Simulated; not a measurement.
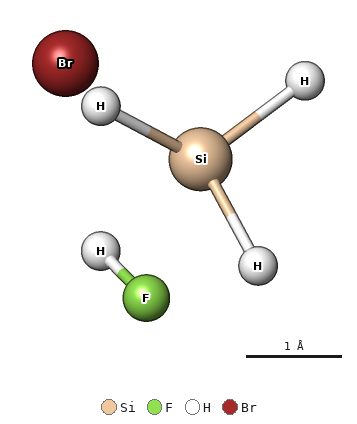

Fig. 1: The input geometry (ball-and-stick view, seen at a tilt). Bond lengths as drawn: F–H 0.96 Å and H–Si 1.46 to 1.48 Å.

# Molecular dynamics, with input and output: SiH$_{4}$BrF (part 1 of 4)

SiH$_{4}$BrF, computed with RHF/def2-SVP.

It belongs to a series of runs on one base structure; here: dynamics from the highest image of the converged band.

### The input
```yaml
crystal:
  periodic: [false, false, false]
  atoms:
    - { symbol: Si, position_ang: [-0.09714, 0.0, -0.089122] }
    - { symbol: F, position_ang: [-0.216678, 0.0, 1.884219] }
    - { symbol: H, position_ang: [1.350855, 0.0, 0.200818] }
    - { symbol: H, position_ang: [-0.402353, 1.274455, -0.736262] }
    - { symbol: H, position_ang: [-0.402353, -1.274455, -0.736262] }
    - { symbol: Br, position_ang: [-2.69317, 0.0, 0.682609] }
    - { symbol: H, position_ang: [-1.170164, 0.0, 2.007299] }
basis:
  gaussian: { orbitals: def2-SVP }
hamiltonian:
  xc: hf
md:
  timestep: 0.5
  n_steps: 200
  ensemble: nve
  temperature: 300.0
  initial_velocities: maxwell_boltzmann
  seed: 2542
```

Machine: 1 thread of Arm Neoverse V1, 24 GiB of memory available, shared host.

Command:
```bash
dft run input.yaml --threads 1 --pin off --max-ram 2048MiB --backend cpu --events-out ev --progress --plain --runs-dir out
```

### Log
```
Engine: dft, aarch64-unknown-linux-gnu
Functional definition: HF
  exchange = exact_x
  correlation = 0
862 factors; integrals over basis functions are off by at most 6.1e-4 eV
mean field evaluation 1: about -80615.2726 eV, gradient 2.2e1 eV
mean field evaluation 2: about -80615.2897 eV, gradient 2.2e1 eV
mean field evaluation 4: about -80616.5856 eV, gradient 2.1e0 eV
mean field evaluation 8: about -80616.6002 eV, gradient 1.2e-4 eV
mean field -80616.60016263 eV, -2962.6054120823 hartree, gradient 2.0e-5 eV, S^2 0.000000; 0 other end points of the search recorded, 0 dependent functions left out
the calculation of the forces begins
reference -80616.60016263 eV, -2962.6054120823 hartree; 31, 31 occupied and 53, 53 virtual orbitals, 862 factors
md step     0: t =     0.00 fs  T =   300.0 K  F+E_penalty+E_count = -80616.60016263 eV  E_kin = 0.193890 eV  conserved = -80616.40627263 eV  (33 SCF iters)
these checks for a lower state are left out or cut short: starts, cluster_reference, orbital_swaps, neighbouring_geometries, increment
862 factors; integrals over basis functions are off by at most 6.1e-4 eV
mean field evaluation 16: about -80616.5991 eV, gradient 1.5e-3 eV
mean field -80616.59908904 eV, -2962.6053726289 hartree, gradient 1.9e-5 eV, S^2 0.000000; 0 other end points of the search recorded, 0 dependent functions left out
the calculation of the forces begins
reference -80616.59908904 eV, -2962.6053726289 hartree; 31, 31 occupied and 53, 53 virtual orbitals, 862 factors
md step     1: t =     0.50 fs  T =   298.3 K  F+E_penalty+E_count = -80616.59908904 eV  E_kin = 0.192822 eV  conserved = -80616.40626695 eV  (25 SCF iters)
[... from here on the SCF iterations and repeated set-up lines of each step are left out, up to the last step ...]
md step     2: t =     1.00 fs  T =   294.2 K  F+E_penalty+E_count = -80616.59637672 eV  E_kin = 0.190125 eV  conserved = -80616.40625151 eV  (25 SCF iters)
md step     3: t =     1.50 fs  T =   287.9 K  F+E_penalty+E_count = -80616.59227170 eV  E_kin = 0.186042 eV  conserved = -80616.40622996 eV  (25 SCF iters)
md step     4: t =     2.00 fs  T =   279.9 K  F+E_penalty+E_count = -80616.58711865 eV  E_kin = 0.180912 eV  conserved = -80616.40620651 eV  (25 SCF iters)
md step     5: t =     2.50 fs  T =   270.9 K  F+E_penalty+E_count = -80616.58129314 eV  E_kin = 0.175108 eV  conserved = -80616.40618516 eV  (25 SCF iters)
md step     6: t =     3.00 fs  T =   261.4 K  F+E_penalty+E_count = -80616.57513767 eV  E_kin = 0.168969 eV  conserved = -80616.40616913 eV  (26 SCF iters)
md step     7: t =     3.50 fs  T =   251.8 K  F+E_penalty+E_count = -80616.56891259 eV  E_kin = 0.162753 eV  conserved = -80616.40615974 eV  (25 SCF iters)
md step     8: t =     4.00 fs  T =   242.3 K  F+E_penalty+E_count = -80616.56277112 eV  E_kin = 0.156614 eV  conserved = -80616.40615713 eV  (25 SCF iters)
md step     9: t =     4.50 fs  T =   233.0 K  F+E_penalty+E_count = -80616.55675763 eV  E_kin = 0.150597 eV  conserved = -80616.40616013 eV  (24 SCF iters)
md step    10: t =     5.00 fs  T =   223.8 K  F+E_penalty+E_count = -80616.55082785 eV  E_kin = 0.144661 eV  conserved = -80616.40616636 eV  (24 SCF iters)
md step    11: t =     5.50 fs  T =   214.6 K  F+E_penalty+E_count = -80616.54488582 eV  E_kin = 0.138713 eV  conserved = -80616.40617305 eV  (25 SCF iters)
md step    12: t =     6.00 fs  T =   205.2 K  F+E_penalty+E_count = -80616.53882826 eV  E_kin = 0.132651 eV  conserved = -80616.40617738 eV  (24 SCF iters)
md step    13: t =     6.50 fs  T =   195.6 K  F+E_penalty+E_count = -80616.53258853 eV  E_kin = 0.126411 eV  conserved = -80616.40617737 eV  (25 SCF iters)
md step    14: t =     7.00 fs  T =   185.7 K  F+E_penalty+E_count = -80616.52616996 eV  E_kin = 0.119998 eV  conserved = -80616.40617183 eV  (25 SCF iters)
md step    15: t =     7.50 fs  T =   175.6 K  F+E_penalty+E_count = -80616.51966356 eV  E_kin = 0.113503 eV  conserved = -80616.40616090 eV  (25 SCF iters)
md step    16: t =     8.00 fs  T =   165.7 K  F+E_penalty+E_count = -80616.51324541 eV  E_kin = 0.107100 eV  conserved = -80616.40614589 eV  (25 SCF iters)
md step    17: t =     8.50 fs  T =   156.3 K  F+E_penalty+E_count = -80616.50715493 eV  E_kin = 0.101026 eV  conserved = -80616.40612924 eV  (26 SCF iters)
md step    18: t =     9.00 fs  T =   147.8 K  F+E_penalty+E_count = -80616.50165752 eV  E_kin = 0.095544 eV  conserved = -80616.40611372 eV  (25 SCF iters)
md step    19: t =     9.50 fs  T =   140.6 K  F+E_penalty+E_count = -80616.49699991 eV  E_kin = 0.090898 eV  conserved = -80616.40610213 eV  (25 SCF iters)
md step    20: t =    10.00 fs  T =   135.0 K  F+E_penalty+E_count = -80616.49336584 eV  E_kin = 0.087269 eV  conserved = -80616.40609667 eV  (25 SCF iters)
md step    21: t =    10.50 fs  T =   131.1 K  F+E_penalty+E_count = -80616.49084155 eV  E_kin = 0.084743 eV  conserved = -80616.40609851 eV  (26 SCF iters)
md step    22: t =    11.00 fs  T =   128.9 K  F+E_penalty+E_count = -80616.48939784 eV  E_kin = 0.083290 eV  conserved = -80616.40610747 eV  (25 SCF iters)
md step    23: t =    11.50 fs  T =   128.1 K  F+E_penalty+E_count = -80616.48889321 eV  E_kin = 0.082771 eV  conserved = -80616.40612203 eV  (25 SCF iters)
md step    24: t =    12.00 fs  T =   128.4 K  F+E_penalty+E_count = -80616.48909787 eV  E_kin = 0.082958 eV  conserved = -80616.40613971 eV  (25 SCF iters)
md step    25: t =    12.50 fs  T =   129.3 K  F+E_penalty+E_count = -80616.48973321 eV  E_kin = 0.083576 eV  conserved = -80616.40615722 eV  (25 SCF iters)
md step    26: t =    13.00 fs  T =   130.5 K  F+E_penalty+E_count = -80616.49051992 eV  E_kin = 0.084348 eV  conserved = -80616.40617212 eV  (33 SCF iters)
md step    27: t =    13.50 fs  T =   131.6 K  F+E_penalty+E_count = -80616.49122083 eV  E_kin = 0.085038 eV  conserved = -80616.40618234 eV  (25 SCF iters)
md step    28: t =    14.00 fs  T =   132.3 K  F+E_penalty+E_count = -80616.49167273 eV  E_kin = 0.085486 eV  conserved = -80616.40618693 eV  (25 SCF iters)
md step    29: t =    14.50 fs  T =   132.5 K  F+E_penalty+E_count = -80616.49179999 eV  E_kin = 0.085614 eV  conserved = -80616.40618636 eV  (25 SCF iters)
md step    30: t =    15.00 fs  T =   132.2 K  F+E_penalty+E_count = -80616.49160897 eV  E_kin = 0.085427 eV  conserved = -80616.40618183 eV  (27 SCF iters)
md step    31: t =    15.50 fs  T =   131.5 K  F+E_penalty+E_count = -80616.49116891 eV  E_kin = 0.084994 eV  conserved = -80616.40617507 eV  (27 SCF iters)
md step    32: t =    16.00 fs  T =   130.6 K  F+E_penalty+E_count = -80616.49058544 eV  E_kin = 0.084418 eV  conserved = -80616.40616775 eV  (26 SCF iters)
md step    33: t =    16.50 fs  T =   129.7 K  F+E_penalty+E_count = -80616.48997489 eV  E_kin = 0.083814 eV  conserved = -80616.40616113 eV  (26 SCF iters)
md step    34: t =    17.00 fs  T =   128.9 K  F+E_penalty+E_count = -80616.48944446 eV  E_kin = 0.083289 eV  conserved = -80616.40615588 eV  (26 SCF iters)
md step    35: t =    17.50 fs  T =   128.3 K  F+E_penalty+E_count = -80616.48908027 eV  E_kin = 0.082928 eV  conserved = -80616.40615240 eV  (26 SCF iters)
md step    36: t =    18.00 fs  T =   128.1 K  F+E_penalty+E_count = -80616.48894039 eV  E_kin = 0.082789 eV  conserved = -80616.40615097 eV  (26 SCF iters)
md step    37: t =    18.50 fs  T =   128.3 K  F+E_penalty+E_count = -80616.48904950 eV  E_kin = 0.082898 eV  conserved = -80616.40615198 eV  (26 SCF iters)
md step    38: t =    19.00 fs  T =   128.8 K  F+E_penalty+E_count = -80616.48939268 eV  E_kin = 0.083237 eV  conserved = -80616.40615577 eV  (26 SCF iters)
md step    39: t =    19.50 fs  T =   129.6 K  F+E_penalty+E_count = -80616.48991084 eV  E_kin = 0.083749 eV  conserved = -80616.40616220 eV  (26 SCF iters)
md step    40: t =    20.00 fs  T =   130.5 K  F+E_penalty+E_count = -80616.49050412 eV  E_kin = 0.084334 eV  conserved = -80616.40617021 eV  (27 SCF iters)
md step    41: t =    20.50 fs  T =   131.3 K  F+E_penalty+E_count = -80616.49105029 eV  E_kin = 0.084873 eV  conserved = -80616.40617735 eV  (27 SCF iters)
md step    42: t =    21.00 fs  T =   131.9 K  F+E_penalty+E_count = -80616.49144121 eV  E_kin = 0.085260 eV  conserved = -80616.40618087 eV  (25 SCF iters)
md step    43: t =    21.50 fs  T =   132.2 K  F+E_penalty+E_count = -80616.49162785 eV  E_kin = 0.085450 eV  conserved = -80616.40617806 eV  (25 SCF iters)
md step    44: t =    22.00 fs  T =   132.3 K  F+E_penalty+E_count = -80616.49166059 eV  E_kin = 0.085493 eV  conserved = -80616.40616782 eV  (25 SCF iters)
md step    45: t =    22.50 fs  T =   132.4 K  F+E_penalty+E_count = -80616.49170519 eV  E_kin = 0.085554 eV  conserved = -80616.40615129 eV  (26 SCF iters)
md step    46: t =    23.00 fs  T =   132.9 K  F+E_penalty+E_count = -80616.49202369 eV  E_kin = 0.085892 eV  conserved = -80616.40613195 eV  (26 SCF iters)
md step    47: t =    23.50 fs  T =   134.3 K  F+E_penalty+E_count = -80616.49291971 eV  E_kin = 0.086805 eV  conserved = -80616.40611470 eV  (26 SCF iters)
md step    48: t =    24.00 fs  T =   137.0 K  F+E_penalty+E_count = -80616.49466155 eV  E_kin = 0.088557 eV  conserved = -80616.40610465 eV  (26 SCF iters)
md step    49: t =    24.50 fs  T =   141.3 K  F+E_penalty+E_count = -80616.49740398 eV  E_kin = 0.091299 eV  conserved = -80616.40610525 eV  (27 SCF iters)
md step    50: t =    25.00 fs  T =   147.0 K  F+E_penalty+E_count = -80616.50113380 eV  E_kin = 0.095016 eV  conserved = -80616.40611739 eV  (25 SCF iters)
md step    51: t =    25.50 fs  T =   154.0 K  F+E_penalty+E_count = -80616.50565673 eV  E_kin = 0.099518 eV  conserved = -80616.40613889 eV  (25 SCF iters)
md step    52: t =    26.00 fs  T =   161.6 K  F+E_penalty+E_count = -80616.51063376 eV  E_kin = 0.104469 eV  conserved = -80616.40616482 eV  (34 SCF iters)
md step    53: t =    26.50 fs  T =   169.4 K  F+E_penalty+E_count = -80616.51565963 eV  E_kin = 0.109471 eV  conserved = -80616.40618856 eV  (25 SCF iters)
md step    54: t =    27.00 fs  T =   176.6 K  F+E_penalty+E_count = -80616.52036302 eV  E_kin = 0.114158 eV  conserved = -80616.40620487 eV  (25 SCF iters)
md step    55: t =    27.50 fs  T =   183.0 K  F+E_penalty+E_count = -80616.52449320 eV  E_kin = 0.118283 eV  conserved = -80616.40621020 eV  (25 SCF iters)
md step    56: t =    28.00 fs  T =   188.4 K  F+E_penalty+E_count = -80616.52796888 eV  E_kin = 0.121763 eV  conserved = -80616.40620567 eV  (25 SCF iters)
md step    57: t =    28.50 fs  T =   192.9 K  F+E_penalty+E_count = -80616.53086608 eV  E_kin = 0.124671 eV  conserved = -80616.40619481 eV  (25 SCF iters)
md step    58: t =    29.00 fs  T =   196.8 K  F+E_penalty+E_count = -80616.53335992 eV  E_kin = 0.127177 eV  conserved = -80616.40618272 eV  (25 SCF iters)
md step    59: t =    29.50 fs  T =   200.3 K  F+E_penalty+E_count = -80616.53564667 eV  E_kin = 0.129474 eV  conserved = -80616.40617309 eV  (25 SCF iters)
md step    60: t =    30.00 fs  T =   203.8 K  F+E_penalty+E_count = -80616.53788614 eV  E_kin = 0.131719 eV  conserved = -80616.40616683 eV  (25 SCF iters)
md step    61: t =    30.50 fs  T =   207.4 K  F+E_penalty+E_count = -80616.54018678 eV  E_kin = 0.134024 eV  conserved = -80616.40616230 eV  (25 SCF iters)
md step    62: t =    31.00 fs  T =   211.2 K  F+E_penalty+E_count = -80616.54262960 eV  E_kin = 0.136473 eV  conserved = -80616.40615706 eV  (25 SCF iters)
md step    63: t =    31.50 fs  T =   215.3 K  F+E_penalty+E_count = -80616.54530454 eV  E_kin = 0.139155 eV  conserved = -80616.40614984 eV  (25 SCF iters)
md step    64: t =    32.00 fs  T =   220.0 K  F+E_penalty+E_count = -80616.54832918 eV  E_kin = 0.142188 eV  conserved = -80616.40614156 eV  (25 SCF iters)
md step    65: t =    32.50 fs  T =   225.4 K  F+E_penalty+E_count = -80616.55183468 eV  E_kin = 0.145700 eV  conserved = -80616.40613488 eV  (25 SCF iters)
md step    66: t =    33.00 fs  T =   231.8 K  F+E_penalty+E_count = -80616.55592541 eV  E_kin = 0.149792 eV  conserved = -80616.40613294 eV  (25 SCF iters)
md step    67: t =    33.50 fs  T =   239.0 K  F+E_penalty+E_count = -80616.56063308 eV  E_kin = 0.154496 eV  conserved = -80616.40613689 eV  (25 SCF iters)
md step    68: t =    34.00 fs  T =   247.2 K  F+E_penalty+E_count = -80616.56589450 eV  E_kin = 0.159749 eV  conserved = -80616.40614592 eV  (25 SCF iters)
md step    69: t =    34.50 fs  T =   255.9 K  F+E_penalty+E_count = -80616.57156733 eV  E_kin = 0.165411 eV  conserved = -80616.40615640 eV  (25 SCF iters)
md step    70: t =    35.00 fs  T =   265.1 K  F+E_penalty+E_count = -80616.57748956 eV  E_kin = 0.171327 eV  conserved = -80616.40616292 eV  (25 SCF iters)
md step    71: t =    35.50 fs  T =   274.5 K  F+E_penalty+E_count = -80616.58356559 eV  E_kin = 0.177405 eV  conserved = -80616.40616012 eV  (25 SCF iters)
md step    72: t =    36.00 fs  T =   284.2 K  F+E_penalty+E_count = -80616.58984757 eV  E_kin = 0.183702 eV  conserved = -80616.40614546 eV  (25 SCF iters)
md step    73: t =    36.50 fs  T =   294.7 K  F+E_penalty+E_count = -80616.59657192 eV  E_kin = 0.190450 eV  conserved = -80616.40612147 eV  (25 SCF iters)
md step    74: t =    37.00 fs  T =   306.4 K  F+E_penalty+E_count = -80616.60412144 eV  E_kin = 0.198027 eV  conserved = -80616.40609471 eV  (25 SCF iters)
md step    75: t =    37.50 fs  T =   320.0 K  F+E_penalty+E_count = -80616.61291828 eV  E_kin = 0.206844 eV  conserved = -80616.40607428 eV  (25 SCF iters)
md step    76: t =    38.00 fs  T =   336.1 K  F+E_penalty+E_count = -80616.62328346 eV  E_kin = 0.217216 eV  conserved = -80616.40606731 eV  (25 SCF iters)
md step    77: t =    38.50 fs  T =   354.7 K  F+E_penalty+E_count = -80616.63532682 eV  E_kin = 0.229251 eV  conserved = -80616.40607582 eV  (25 SCF iters)
md step    78: t =    39.00 fs  T =   375.7 K  F+E_penalty+E_count = -80616.64891634 eV  E_kin = 0.242820 eV  conserved = -80616.40609605 eV  (25 SCF iters)
md step    79: t =    39.50 fs  T =   398.6 K  F+E_penalty+E_count = -80616.66373543 eV  E_kin = 0.257614 eV  conserved = -80616.40612099 eV  (25 SCF iters)
md step    80: t =    40.00 fs  T =   422.8 K  F+E_penalty+E_count = -80616.67939097 eV  E_kin = 0.273247 eV  conserved = -80616.40614393 eV  (33 SCF iters)
md step    81: t =    40.50 fs  T =   447.7 K  F+E_penalty+E_count = -80616.69551685 eV  E_kin = 0.289355 eV  conserved = -80616.40616149 eV  (25 SCF iters)
md step    82: t =    41.00 fs  T =   472.9 K  F+E_penalty+E_count = -80616.71182977 eV  E_kin = 0.305656 eV  conserved = -80616.40617375 eV  (24 SCF iters)
md step    83: t =    41.50 fs  T =   498.1 K  F+E_penalty+E_count = -80616.72812971 eV  E_kin = 0.321947 eV  conserved = -80616.40618320 eV  (24 SCF iters)
md step    84: t =    42.00 fs  T =   523.1 K  F+E_penalty+E_count = -80616.74426373 eV  E_kin = 0.338072 eV  conserved = -80616.40619194 eV  (24 SCF iters)
md step    85: t =    42.50 fs  T =   547.6 K  F+E_penalty+E_count = -80616.76009004 eV  E_kin = 0.353889 eV  conserved = -80616.40620084 eV  (25 SCF iters)
md step    86: t =    43.00 fs  T =   571.3 K  F+E_penalty+E_count = -80616.77546841 eV  E_kin = 0.369261 eV  conserved = -80616.40620782 eV  (25 SCF iters)
md step    87: t =    43.50 fs  T =   594.3 K  F+E_penalty+E_count = -80616.79029263 eV  E_kin = 0.384083 eV  conserved = -80616.40620937 eV  (25 SCF iters)
md step    88: t =    44.00 fs  T =   616.3 K  F+E_penalty+E_count = -80616.80454829 eV  E_kin = 0.398347 eV  conserved = -80616.40620163 eV  (25 SCF iters)
md step    89: t =    44.50 fs  T =   637.8 K  F+E_penalty+E_count = -80616.81836458 eV  E_kin = 0.412180 eV  conserved = -80616.40618481 eV  (25 SCF iters)
md step    90: t =    45.00 fs  T =   658.9 K  F+E_penalty+E_count = -80616.83201114 eV  E_kin = 0.425847 eV  conserved = -80616.40616369 eV  (25 SCF iters)
md step    91: t =    45.50 fs  T =   680.3 K  F+E_penalty+E_count = -80616.84582061 eV  E_kin = 0.439674 eV  conserved = -80616.40614689 eV  (25 SCF iters)
md step    92: t =    46.00 fs  T =   702.3 K  F+E_penalty+E_count = -80616.86005554 eV  E_kin = 0.453913 eV  conserved = -80616.40614238 eV  (25 SCF iters)
md step    93: t =    46.50 fs  T =   725.1 K  F+E_penalty+E_count = -80616.87478648 eV  E_kin = 0.468634 eV  conserved = -80616.40615275 eV  (25 SCF iters)
md step    94: t =    47.00 fs  T =   748.4 K  F+E_penalty+E_count = -80616.88985398 eV  E_kin = 0.483681 eV  conserved = -80616.40617295 eV  (26 SCF iters)
md step    95: t =    47.50 fs  T =   771.7 K  F+E_penalty+E_count = -80616.90494541 eV  E_kin = 0.498752 eV  conserved = -80616.40619323 eV  (26 SCF iters)
md step    96: t =    48.00 fs  T =   794.6 K  F+E_penalty+E_count = -80616.91974626 eV  E_kin = 0.513542 eV  conserved = -80616.40620438 eV  (25 SCF iters)
md step    97: t =    48.50 fs  T =   816.8 K  F+E_penalty+E_count = -80616.93408426 eV  E_kin = 0.527882 eV  conserved = -80616.40620211 eV  (26 SCF iters)
md step    98: t =    49.00 fs  T =   838.3 K  F+E_penalty+E_count = -80616.94799560 eV  E_kin = 0.541807 eV  conserved = -80616.40618870 eV  (25 SCF iters)
md step    99: t =    49.50 fs  T =   859.5 K  F+E_penalty+E_count = -80616.96169168 eV  E_kin = 0.555521 eV  conserved = -80616.40617045 eV  (26 SCF iters)
md step   100: t =    50.00 fs  T =   880.9 K  F+E_penalty+E_count = -80616.97546176 eV  E_kin = 0.569308 eV  conserved = -80616.40615402 eV  (25 SCF iters)
md step   101: t =    50.50 fs  T =   902.7 K  F+E_penalty+E_count = -80616.98957049 eV  E_kin = 0.583428 eV  conserved = -80616.40614266 eV  (26 SCF iters)
md step   102: t =    51.00 fs  T =   925.4 K  F+E_penalty+E_count = -80617.00420573 eV  E_kin = 0.598070 eV  conserved = -80616.40613527 eV  (26 SCF iters)
md step   103: t =    51.50 fs  T =   949.0 K  F+E_penalty+E_count = -80617.01949626 eV  E_kin = 0.613369 eV  conserved = -80616.40612734 eV  (25 SCF iters)
md step   104: t =    52.00 fs  T =   974.0 K  F+E_penalty+E_count = -80617.03558012 eV  E_kin = 0.629466 eV  conserved = -80616.40611460 eV  (26 SCF iters)
md step   105: t =    52.50 fs  T =  1000.4 K  F+E_penalty+E_count = -80617.05266759 eV  E_kin = 0.646570 eV  conserved = -80616.40609721 eV  (26 SCF iters)
md step   106: t =    53.00 fs  T =  1028.9 K  F+E_penalty+E_count = -80617.07103668 eV  E_kin = 0.664955 eV  conserved = -80616.40608135 eV  (26 SCF iters)
md step   107: t =    53.50 fs  T =  1059.7 K  F+E_penalty+E_count = -80617.09093604 eV  E_kin = 0.684859 eV  conserved = -80616.40607692 eV  (34 SCF iters)
md step   108: t =    54.00 fs  T =  1092.9 K  F+E_penalty+E_count = -80617.11243600 eV  E_kin = 0.706345 eV  conserved = -80616.40609079 eV  (26 SCF iters)
md step   109: t =    54.50 fs  T =  1128.3 K  F+E_penalty+E_count = -80617.13532560 eV  E_kin = 0.729204 eV  conserved = -80616.40612154 eV  (26 SCF iters)
md step   110: t =    55.00 fs  T =  1165.1 K  F+E_penalty+E_count = -80617.15913980 eV  E_kin = 0.752982 eV  conserved = -80616.40615794 eV  (25 SCF iters)
```

Run time: the run behind this (7 atoms in its input) needed 5 min on one thread of Arm Neoverse V1. The machine was shared, so the time is rough. The program was a development build.
